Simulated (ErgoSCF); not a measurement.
# One shape, several levels: CH4Si (SMILES C[SiH])

Wanted: a comparison of 6 runs (HF/STO-3G, HF/3-21G, HF/def2-SVP, B3LYP/6-31+G*, PBE0/def2-SVP, PBE0/aug-cc-pVDZ) of CH4Si. 

The calculation is run with ErgoSCF 3.8.

### 1 The structure to begin with

CH4Si: 6 atoms, total charge 0, spin state singlet. As SMILES, `C[SiH]`. The coordinates come from a PBE0-D4/def2-TZVP relaxation.

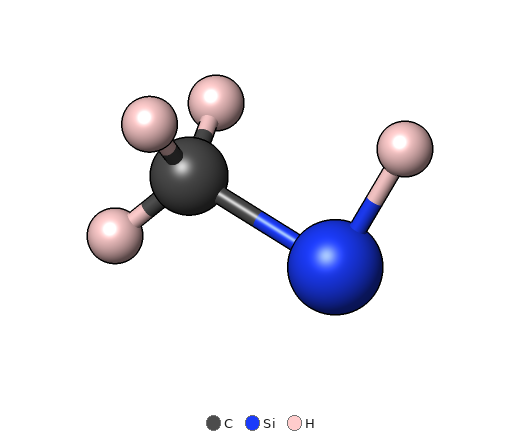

The structure, seen from a chosen angle (carbon dark grey, silicon blue, hydrogen pink).

### 2 A single-point energy at HF/STO-3G (run 1)

Contents of mol.xyz:

```xyz
6
CH4Si
C     -0.093500    -0.366000    -0.370300
Si     0.917300     0.209800     1.122300
H     -1.156900    -0.410100    -0.102200
H      0.215000    -1.335600    -0.763000
H     -0.024000     0.382000    -1.170800
H      0.142200     1.520000     1.284000
```

Contents of input.ego:

```
set_nthreads(1)
molecule "mol.xyz"
scf.use_diagonalization = 1
scf.output_mulliken_pop = 1
basis = "STO-3G"
scf.max_number_of_iterations = 120
tmpdir = "."
run "HF"
```

The basis set STO-3G is read from a file made from the Basis Set Exchange's data (not shown).

On the command line:

```console
$ ergo < input.ego
```

Output:

```text
[...]
INSC SCF_general constructor, number of basis functions: 18
[...]
INSC Energy   1 =       -266.11474109886
[...]
INDE E_LUMO =          0.22610920548
[...]
INSC Energy  12 =       -325.26360873811  ( diff     -0.000000000002217 )
[...]
RESC CONVERGED after  12 iterations.
RESC FINAL ENERGY:       -325.26360873811
[...]
INSC SCF: dipole_moment_x [atomic units] =       0.04496607
INSC SCF: dipole_moment_y [atomic units] =      -0.02195141
INSC SCF: dipole_moment_z [atomic units] =       0.03065822
[...]
```

Run time: 1.1 s. Hardware: 1 thread of Arm Neoverse V1, shared host; peak memory 0.26 GiB.

### 3 A single-point energy at HF/3-21G (run 2)

Contents of molecule.xyz:

```xyz
6

C     -0.093500    -0.366000    -0.370300
Si     0.917300     0.209800     1.122300
H     -1.156900    -0.410100    -0.102200
H      0.215000    -1.335600    -0.763000
H     -0.024000     0.382000    -1.170800
H      0.142200     1.520000     1.284000
```

Contents of job.ego:

```
set_nthreads("env")
scf.output_mulliken_pop = 1
scf.use_diagonalization = 1
basis = "3-21G"
scf.max_number_of_iterations = 120
tmpdir = "."
molecule "molecule.xyz"
run "HF"
```

The basis set 3-21G is read from a file made from the Basis Set Exchange's data (not shown).

On the command line:

```console
$ ergo job.ego
```

Output:

```text
[...]
INSC SCF_general constructor, number of basis functions: 30
[...]
INSC Energy   1 =       -190.17580808566
[...]
INDE E_LUMO =          0.02654926504
[...]
INSC Energy  16 =       -327.32421668163  ( diff      0.000000000000114 )
[...]
RESC CONVERGED after  16 iterations.
RESC FINAL ENERGY:       -327.32421668163
[...]
INSC SCF: dipole_moment_x [atomic units] =      -0.32907210
INSC SCF: dipole_moment_y [atomic units] =      -0.00888513
INSC SCF: dipole_moment_z [atomic units] =      -0.35286086
[...]
```

It took 1.4 s on 1 thread of Arm Neoverse V1, shared host; peak memory 0.26 GiB.

### 4 The energy at HF/def2-SVP (run 3)

Contents of input.ego:

```
set_nthreads("env")
basis = "def2-SVP"
scf.use_diagonalization = 1
charge = 0
scf.output_mulliken_pop = 1
scf.max_number_of_iterations = 120
tmpdir = "."
molecule_inline
C     -0.17668939    -0.69163976    -0.69976558
Si     1.73344577     0.39646454     2.12083963
H     -2.18622415    -0.77497668    -0.19313001
H      0.40629112    -2.52391821    -1.44186103
H     -0.04535343     0.72187538    -2.21249135
H      0.26871905     2.87238371     2.42640834
EOF
run "HF"
```

The basis set def2-SVP is read from a file made from the Basis Set Exchange's data (not shown).

On the command line:

```console
$ ergo input.ego
```

Output:

```text
[...]
INSC SCF_general constructor, number of basis functions: 52
[...]
INSC Energy   1 =       -121.48806409243
[...]
INDE E_LUMO =          0.03162852234
[...]
INSC Energy  15 =       -328.94377142640  ( diff     -0.000000000001705 )
[...]
RESC CONVERGED after  15 iterations.
RESC FINAL ENERGY:       -328.94377142640
[...]
INSC SCF: dipole_moment_x [atomic units] =      -0.29466413
INSC SCF: dipole_moment_y [atomic units] =      -0.02985604
INSC SCF: dipole_moment_z [atomic units] =      -0.33210569
[...]
```

Wall time 6.6 s (1 thread of Arm Neoverse V1, shared host); peak memory 0.26 GiB.

Runs 4 to 5 aren't shown in full; the table further down has their settings and results.

### 5 A single-point energy at PBE0/aug-cc-pVDZ (run 6)

Contents of job.ego:

```
set_nthreads("env")
scf.output_mulliken_pop = 1
XC.sparse_mode = 0
scf.use_diagonalization = 1
scf.max_number_of_iterations = 120
XC.angint = 41
XC.radint = 1e-11
tmpdir = "."
basis = "aug-cc-pVDZ"
molecule_inline
C   -0.17668939  -0.69163976  -0.69976558
Si   1.73344577   0.39646454   2.12083963
H   -2.18622415  -0.77497668  -0.19313001
H    0.40629112  -2.52391821  -1.44186103
H   -0.04535343   0.72187538  -2.21249135
H    0.26871905   2.87238371   2.42640834
EOF
run "PBE0"
```

The basis set aug-cc-pVDZ is read from a file made from the Basis Set Exchange's data (not shown).

On the command line:

```console
$ ergo job.ego
```

Output:

```text
[...]
INDF Weighted mixed functional:
[...]
INSC Energy   1 =        -91.05076288149
[...]
INDE E_LUMO =         -0.09540727478
[...]
INSC Energy  15 =       -329.76179683337  ( diff     -0.000000000001478 )
[...]
RESC CONVERGED after  15 iterations.
RESC FINAL ENERGY:       -329.76179683337
[...]
INSC SCF: dipole_moment_x [atomic units] =      -0.31078043
INSC SCF: dipole_moment_y [atomic units] =      -0.04788085
INSC SCF: dipole_moment_z [atomic units] =      -0.36265150
[...]
```

Run time: 56 s. Hardware: 1 thread of Arm Neoverse V1, shared host; peak memory 0.26 GiB.

### 6 The series

```csv
run,level,integration grid,radint,energy (Eh),dipole moment (D),wall time
1,HF/STO-3G,–,–,-325.263609,0.15,1.1 s
2,HF/3-21G,–,–,-327.324217,1.23,1.4 s
3,HF/def2-SVP,–,–,-328.943771,1.13,6.6 s
4,B3LYP/6-31+G* (spherical functions),Turbo,1e-11,-329.942652,1.17,9 s
5,PBE0/def2-SVP,Turbo,1e-11,-329.637607,1.26,11 s
6,PBE0/aug-cc-pVDZ,Turbo,1e-11,-329.761797,1.22,56 s
```

### 7 Results

| quantity | value |
| --- | --- |
| run 6: total energy | -329.76180 Eh |
| run 6: dipole moment | 1.22 D |

**Reading.** The dipole moment (its size) runs from 0.15 D (HF/STO-3G) to 1.26 D (PBE0/def2-SVP). The two ends differ in method and basis. The two dipoles point in opposite directions. Totals of different functionals can't be ranked against each other. In run 1 the basis is minimal, so the values are rough. All runs together took 85 s, the longest 56 s.
